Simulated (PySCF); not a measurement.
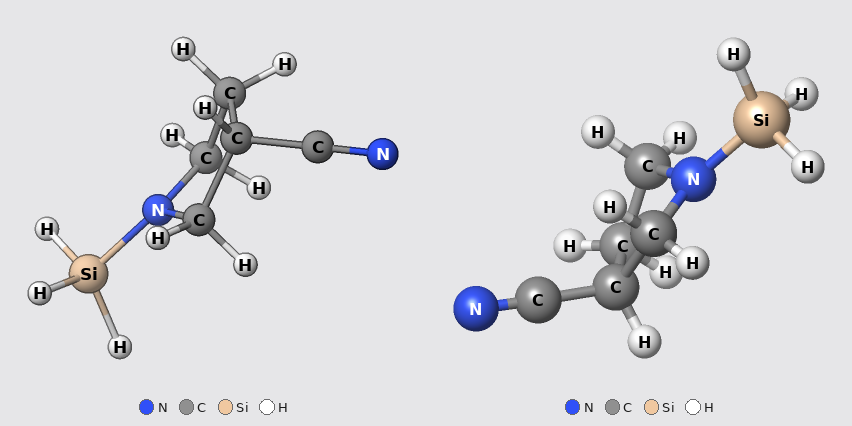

The same structure drawn twice, from different directions.

Computed geometry: GFN2-xTB optimisation. No frequency run is at hand to confirm it as a minimum.

Give the formula.

C5H10N2Si, 18 atoms: 5 carbon, 10 hydrogen, 2 nitrogen and 1 silicon.

Name functional groups in it.

Among them: nitrile, Si–H bond, Si–N bond.

What is the point group of this geometry?

C1.

The parts below concern this one geometry. Atoms keep their numbers from picture to picture.

**Shape**

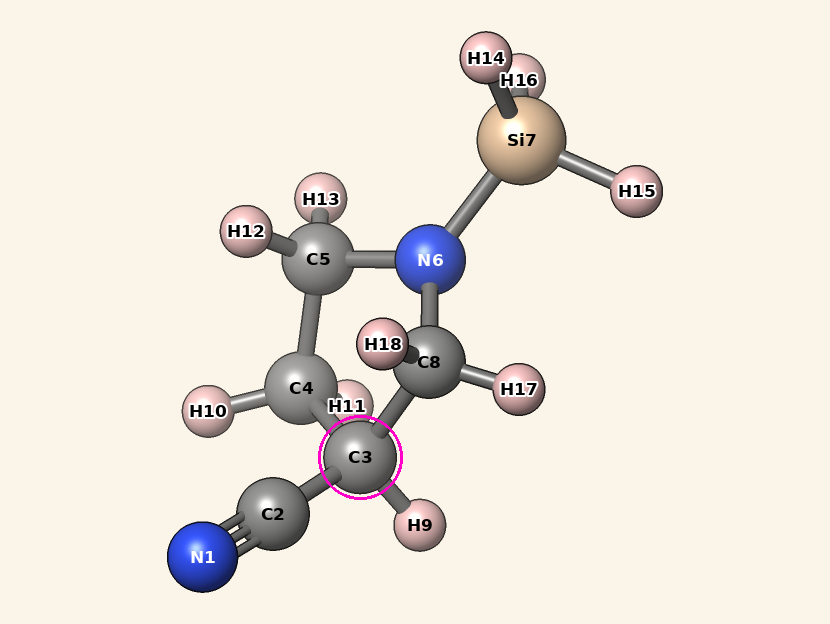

Depth is shown by fading: the farther an atom, the more it takes the colour of the background. Circles mark the stereogenic atoms. No frequency run is at hand to confirm it as a minimum.

Assign CIP descriptors.

C3: S (priorities C2 > C8 > C4 > H9).

**Excitation**

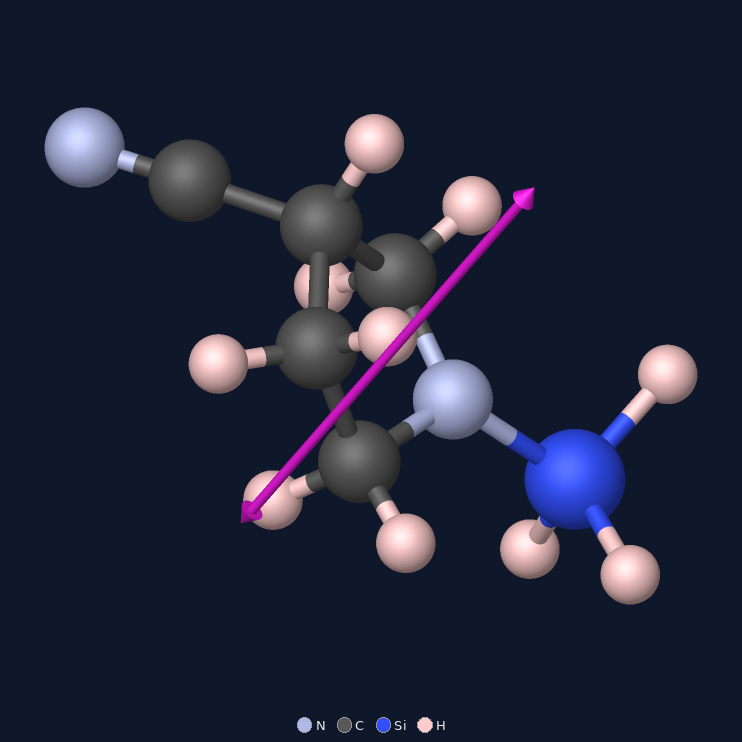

The double arrow shows the direction of the transition dipole to excited singlet state 4 (its length means nothing). No frequency run is at hand to confirm it as a minimum. Method: TDDFT PBE0/def2-SVPD, vertical, gas phase, core orbitals frozen in the response (PySCF 2.14.0).

Give its energy, strength and character.

6.62 eV (187 nm), oscillator strength 0.021, mainly HOMO → LUMO+3 (weight 0.51); transition dipole 0.92 D.

**NMR shielding**

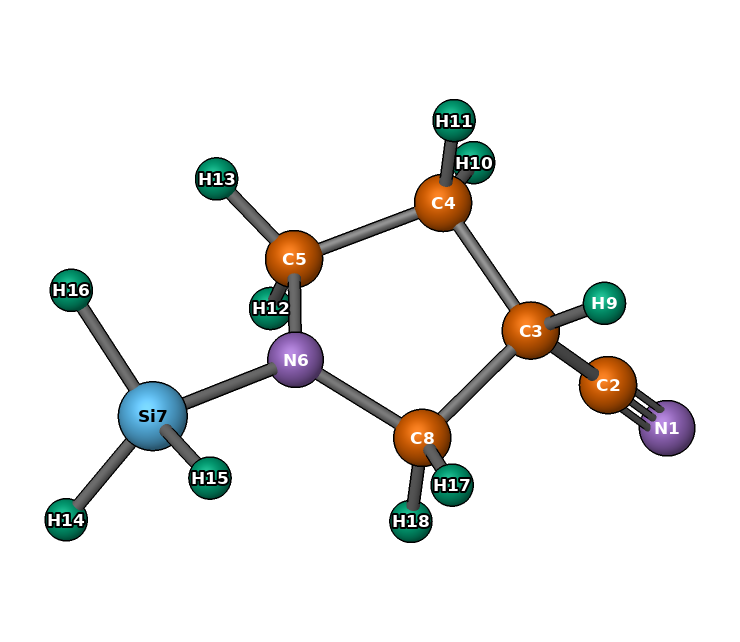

The questions are on isotropic NMR shieldings of the H atoms. No frequency run is at hand to confirm it as a minimum. Method: GIAO PBE0/pcSseg-1 NMR shielding, non-relativistic, gas phase (PySCF 2.14.0).

Which H atom is the most shielded (lowest chemical shift)?

H10 (29.71 ppm).

Which H atom is the least shielded (highest chemical shift)?

H14 (26.99 ppm).

How wide is the range of H shifts?

2.72 ppm.

Give the isotropic NMR shieldings of the H atoms atom by atom.

| atom | σ (ppm) |
| --- | --- |
| H9 | 28.90 |
| H10 | 29.71 |
| H11 | 29.62 |
| H12 | 28.76 |
| H13 | 28.51 |
| H14 | 26.99 |
| H15 | 27.11 |
| H16 | 27.09 |
| H17 | 28.08 |
| H18 | 28.63 |

**Ring current**

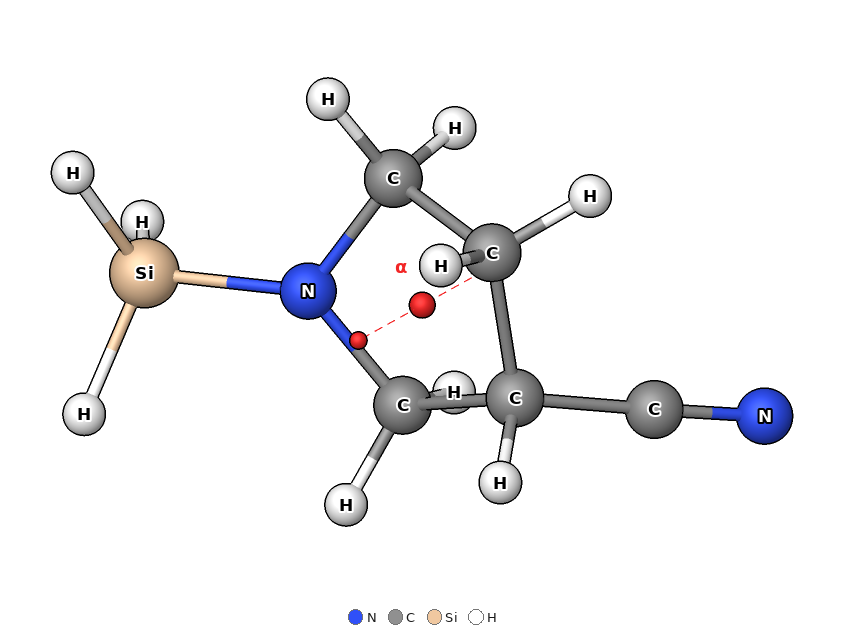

The small points mark where nucleus-independent chemical shifts (NICS) were computed: at the centre of each lettered ring and 1 Å above and below it. No frequency run is at hand to confirm it as a minimum. Properties computed with GIAO PBE0/pcSseg-1 NMR shielding, non-relativistic, gas phase (PySCF 2.14.0).

Give NICS(0), NICS(1) and the out-of-plane component NICS(1)zz for each ring (means of the two sides).

```tsv
ring	members	NICS(0)	NICS(1)	NICS(1)zz
α	C4N	−7.5	−4.3	−5.6
```

Values in ppm.

What do the values say about the ring currents?

Ring α: weak, as in a non-aromatic ring. NICS is one index among several.

**Quadrupole coupling**

No frequency run is at hand to confirm it as a minimum. Electric field gradients from the ground-state density, PBE0/pcSseg-1 (PySCF 2.14.0), non-relativistic apart from any core potentials.

Give the largest field-gradient component, the quadrupole coupling constant and the asymmetry for 14N at N1 (Q = 20.44 mb), 14N at N6 (Q = 20.44 mb), 2H at H9 (Q = 2.86 mb), 2H at H10 (Q = 2.86 mb), 2H at H11 (Q = 2.86 mb), 2H at H12 (Q = 2.86 mb).

| atom | V_zz (a.u.) | e²qQ/h (MHz) | η |
| --- | --- | --- | --- |
| N1 | −0.960 | −4.61 | 0.01 |
| N6 | −1.121 | −5.38 | 0.37 |
| H9 | 0.297 | 0.199 | 0.03 |
| H10 | 0.305 | 0.205 | 0.03 |
| H11 | 0.306 | 0.206 | 0.03 |
| H12 | 0.283 | 0.190 | 0.03 |

The geometry is semi-empirical. Around Si such bond lengths and angles can be off by a tenth of an ångström or more and by several degrees, and values that hang on the shape move with them.

Wall time of the runs with 18 atoms in the input: PBE0/pcSseg-1 NMR shielding, 36 s; TDDFT PBE0/def2-SVPD, 55 s. They ran on one thread of Arm Neoverse V2. This isn't a like-for-like benchmark. The hosts were shared, so the times are rough.
